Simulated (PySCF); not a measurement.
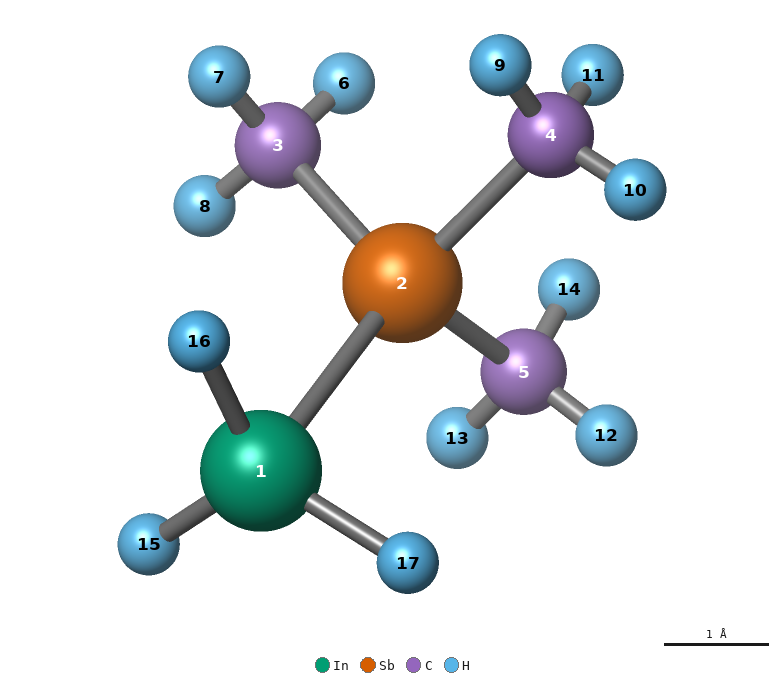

Numbered structure. Computed geometry: PBE0-D3(BJ)/def2-SVP optimisation. No frequency run is at hand to confirm it as a minimum.

> How are the neighbours of atom 2 arranged?

Sb2 has 4 neighbours (In1 at 2.99, C3 at 2.15, C4 at 2.15, C5 at 2.15 Å); the arrangement is tetrahedral.

> Describe the coordination of atom 5.

C5 has 4 neighbours (Sb2 at 2.15, H12 at 1.10, H13 at 1.10, H14 at 1.10 Å); the arrangement is tetrahedral.

> Describe the coordination of atom 4.

C4 has 4 neighbours (Sb2 at 2.15, H9 at 1.10, H10 at 1.10, H11 at 1.10 Å); the arrangement is tetrahedral.

> What is the geometry at C3?

C3 has 4 neighbours (Sb2 at 2.15, H6 at 1.10, H7 at 1.10, H8 at 1.10 Å); the arrangement is tetrahedral.

The PBE0-D3(BJ)/def2-SVP geometry optimisation behind this (17 atoms in its input) took 84 s of wall time on one thread of Arm Neoverse V2, with a peak memory of 0.63 GiB. The host was shared with other jobs, which can slow a run.
